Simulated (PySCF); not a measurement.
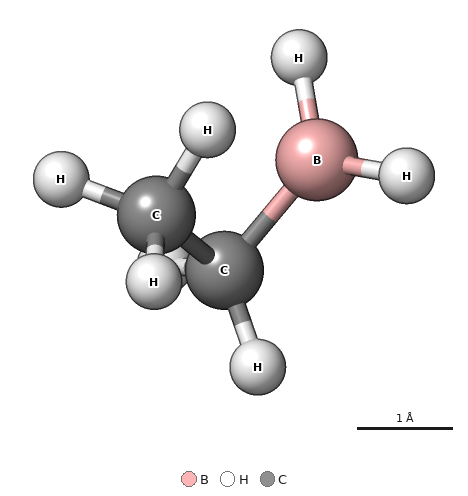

Fig. 1: The structure as given in the input (ball-and-stick view, seen at a tilt). Bond lengths as drawn: B–C 1.54 Å, B–H 1.21 Å, C–C 1.55 Å and C–H 1.09 to 1.13 Å.

**Spin–spin coupling calculation of C$_{2}$H$_{7}$B**

- system: C$_{2}$H$_{7}$B
- method: B3LYP/pcJ-1 indirect spin-spin coupling, non-relativistic, gas phase (PySCF 2.14.0)

The geometry comes from this level: PBE0-D3(BJ)/def2-SVPD.

Input
```
{"job": {"kind": "j", "xc": "B3LYP", "basis": "pcJ-1"}, "charge": 0, "multiplicity": 1, "parts": [{"atoms": "0-3", "charge": 0, "multiplicity": 1}, {"atoms": "4-9", "charge": 0, "multiplicity": 1}]}
B     -0.077120     1.195409    -0.769434
H     -0.314303     0.200629    -1.411780
H     -0.629399     1.377293     0.289119
H      1.419609     0.491476    -0.002063
C      1.931956     1.359214    -0.509536
C      0.931779     2.236762    -1.301564
H      2.408295     1.899957     0.315660
H      2.679232     0.883045    -1.153920
H      1.154623     2.240994    -2.372125
H      0.880960     3.255102    -0.906385
```

The first line tells a small driver script what to run in PySCF; the rest is the geometry in Å.

Run on 1 CPU thread, shared host.

Command:
```bash
OMP_NUM_THREADS=1 python <driver script> task.json out
```

What the program printed
```
coarse grid: 7600 points
cycle   1  E = -105.2030373461  dE =  1.523e-03  |g| = 3.476e-01  |ddm| = 2.184e+00
cycle   2  E = -105.1912491507  dE =  1.179e-02  |g| = 4.133e-01  |ddm| = 6.182e-01
cycle   3  E = -105.2366564110  dE = -4.541e-02  |g| = 3.572e-02  |ddm| = 3.404e-01
cycle   4  E = -105.2369398593  dE = -2.834e-04  |g| = 1.287e-02  |ddm| = 4.213e-02
cycle   5  E = -105.2369862282  dE = -4.637e-05  |g| = 4.109e-03  |ddm| = 1.382e-02
cycle   6  E = -105.2369903743  dE = -4.146e-06  |g| = 8.310e-04  |ddm| = 3.194e-03
final grid: 71232 points
cycle   7  E = -105.2611526456  dE = -5.804e-05  |g| = 5.030e-03  |ddm| = 1.339e-02
cycle   8  E = -105.2611485830  dE =  4.063e-06  |g| = 6.369e-03  |ddm| = 7.856e-03
cycle   9  E = -105.2611587404  dE = -1.016e-05  |g| = 2.570e-04  |ddm| = 4.525e-03
cycle  10  E = -105.2611587516  dE = -1.123e-08  |g| = 1.056e-04  |ddm| = 2.624e-04
cycle  11  E = -105.2611587539  dE = -2.287e-09  |g| = 3.537e-05  |ddm| = 9.002e-05
cycle  12  E = -105.2611587542  dE = -3.020e-10  |g| = 4.018e-06  |ddm| = 2.605e-05
converged SCF energy = -105.2611587542

Indirect spin-spin couplings (Hz)
  i      j    bonds     total        FC       PSO       DSO        SD
  0 B    1 H    1    144.232   144.614    -1.175     0.469     0.324
  0 B    2 H    1    144.107   144.489    -1.174     0.469     0.323
  0 B    3 H    3      1.467     0.471     0.091     0.674     0.231
  0 B    4 C    2     -8.474    -9.568     0.852     0.066     0.176
  0 B    5 C    1     45.715    47.935    -2.242     0.146    -0.124
  0 B    6 H    3      0.322     0.127     0.682    -0.473    -0.015
  0 B    7 H    3      0.328     0.134     0.680    -0.471    -0.015
  0 B    8 H    2     -3.276    -2.850     0.073    -0.532     0.033
  0 B    9 H    2     -3.263    -2.837     0.073    -0.532     0.033
  1 H    2 H    2      4.681     4.833     1.775    -1.927         -
  1 H    3 H    4     -3.232    -3.297    -0.580     0.646         -
  1 H    4 C    3      2.128     1.993     0.347    -0.120    -0.092
  1 H    5 C    2      2.245     2.591    -0.087    -0.220    -0.039
  1 H    6 H    4      1.333     1.354     1.847    -1.868         -
  1 H    8 H    3      9.040     9.193     0.344    -0.496         -
  1 H    9 H    3      9.154     9.334     2.113    -2.294         -
  2 H    3 H    4     -3.259    -3.324    -0.588     0.653         -
  2 H    4 C    3      2.160     2.025     0.347    -0.120    -0.092
  2 H    5 C    2      2.224     2.570    -0.088    -0.219    -0.040
  2 H    7 H    4      1.343     1.364     1.847    -1.868         -
  2 H    8 H    3      9.151     9.332     2.114    -2.295         -
  2 H    9 H    3      9.052     9.205     0.342    -0.495         -
  3 H    4 C    1    103.533   101.033     1.747     0.644     0.108
  3 H    5 C    2      3.675     3.009     0.887    -0.334     0.114
  3 H    6 H    2    -18.862   -18.939     2.128    -2.051         -
  3 H    7 H    2    -18.744   -18.821     2.137    -2.059         -
  3 H    8 H    3      7.261     7.338     2.231    -2.309         -
  3 H    9 H    3      7.214     7.292     2.226    -2.304         -
  4 C    5 C    1     18.752    17.789    -0.065     0.140     0.888
  4 C    6 H    1    151.575   149.775     0.992     0.546     0.262
  4 C    7 H    1    151.709   149.910     0.990     0.546     0.262
  4 C    8 H    2     -3.817    -3.894     0.322    -0.299     0.055
  4 C    9 H    2     -3.803    -3.882     0.324    -0.300     0.055
  5 C    6 H    2     -2.977    -3.174     0.445    -0.305     0.057
  5 C    7 H    2     -2.954    -3.150     0.444    -0.304     0.056
  5 C    8 H    1    151.021   148.980     1.123     0.642     0.276
  5 C    9 H    1    151.170   149.131     1.121     0.642     0.276
  6 H    7 H    2     -8.587    -8.616     3.070    -3.041         -
  6 H    8 H    3      3.263     3.397     2.305    -2.439         -
  6 H    9 H    3     14.799    14.872    -0.047    -0.026         -
  7 H    8 H    3     14.770    14.843    -0.053    -0.020         -
  7 H    9 H    3      3.306     3.440     2.308    -2.442         -

== part 1 alone, relaxed ==
coarse grid: 2952 points
cycle   1  E = -26.6063751501  dE = -2.527e-01  |g| = 9.711e-02  |ddm| = 1.273e+00
cycle   2  E = -26.6090311811  dE = -2.656e-03  |g| = 3.537e-02  |ddm| = 1.461e-01
cycle   3  E = -26.6094557132  dE = -4.245e-04  |g| = 1.328e-02  |ddm| = 4.536e-02
cycle   4  E = -26.6095141148  dE = -5.840e-05  |g| = 5.298e-04  |ddm| = 1.189e-02
cycle   5  E = -26.6095141954  dE = -8.054e-08  |g| = 9.134e-06  |ddm| = 5.552e-04
final grid: 27328 points
cycle   6  E = -26.6161379035  dE = -1.589e-05  |g| = 1.243e-03  |ddm| = 4.341e-03
cycle   7  E = -26.6161380709  dE = -1.674e-07  |g| = 5.070e-04  |ddm| = 1.200e-03
cycle   8  E = -26.6161381514  dE = -8.047e-08  |g| = 1.647e-04  |ddm| = 5.892e-04
cycle   9  E = -26.6161381601  dE = -8.669e-09  |g| = 2.628e-06  |ddm| = 1.425e-04
cycle  10  E = -26.6161381601  dE = -3.048e-12  |g| = 6.975e-07  |ddm| = 4.478e-06
converged SCF energy = -26.6161381601

Indirect spin-spin couplings (Hz)
  i      j    bonds     total        FC       PSO       DSO        SD
  0 B    1 H    1    141.578   142.695    -1.633    -0.064     0.581
  0 B    2 H    1    141.575   142.691    -1.633    -0.064     0.581
  0 B    3 H    1    141.572   142.689    -1.633    -0.064     0.581
  1 H    2 H    2      3.310     3.512     2.127    -2.494     0.165
  1 H    3 H    2      3.309     3.511     2.127    -2.494     0.165
  2 H    3 H    2      3.309     3.511     2.127    -2.494     0.165

== part 2 alone, relaxed ==
coarse grid: 4656 points
cycle   1  E = -78.5582533676  dE = -2.446e-02  |g| = 2.931e-01  |ddm| = 1.738e+00
cycle   2  E = -78.5537541671  dE =  4.499e-03  |g| = 3.238e-01  |ddm| = 4.544e-01
cycle   3  E = -78.5814691857  dE = -2.772e-02  |g| = 4.386e-03  |ddm| = 2.339e-01
cycle   4  E = -78.5814728656  dE = -3.680e-06  |g| = 5.361e-04  |ddm| = 3.299e-03
final grid: 43904 points
cycle   5  E = -78.5986275110  dE = -3.556e-05  |g| = 3.827e-03  |ddm| = 6.837e-03
cycle   6  E = -78.5986267549  dE =  7.561e-07  |g| = 4.186e-03  |ddm| = 5.511e-03
cycle   7  E = -78.5986313036  dE = -4.549e-06  |g| = 7.514e-05  |ddm| = 2.897e-03
cycle   8  E = -78.5986313038  dE = -2.530e-10  |g| = 3.580e-05  |ddm| = 5.164e-05
cycle   9  E = -78.5986313040  dE = -1.767e-10  |g| = 2.410e-05  |ddm| = 3.725e-05
converged SCF energy = -78.5986313040

Indirect spin-spin couplings (Hz)
  i      j    bonds     total        FC       PSO       DSO        SD
  0 C    1 C    1     79.429    85.376   -10.193     0.068     4.178
  0 C    2 H    1    166.761   165.466     0.488     0.435     0.372
  0 C    3 H    1    166.777   165.483     0.488     0.435     0.372
  0 C    4 H    2     -1.650     0.232    -1.193    -0.680    -0.010
  0 C    5 H    2     -1.648     0.234    -1.193    -0.680    -0.010
  1 C    2 H    2     -1.653     0.229    -1.193    -0.680    -0.010
  1 C    3 H    2     -1.649     0.233    -1.193    -0.680    -0.010
  1 C    4 H    1    166.754   165.459     0.488     0.435     0.372
  1 C    5 H    1    166.763   165.468     0.488     0.435     0.372
  2 H    3 H    2      2.820     2.419     3.899    -3.707     0.209
  2 H    4 H    3     20.504    20.807     2.885    -3.477     0.290
  2 H    5 H    3     12.661    13.240     0.503    -1.042    -0.040
  3 H    4 H    3     12.660    13.239     0.504    -1.043    -0.040
  3 H    5 H    3     20.505    20.807     2.885    -3.477     0.290
```

Results in brief

| quantity | value |
| --- | --- |
| outcome | converged |
| total energy | −105.261159 hartree |
| HOMO | −8.31 eV |
| LUMO | −0.09 eV |
| dipole moment | 1.53 D |
| wall time | 9.6 s |
| peak memory | 0.74 GiB |

Hardware: one thread of Arm Neoverse V1. The machine was shared with other jobs.
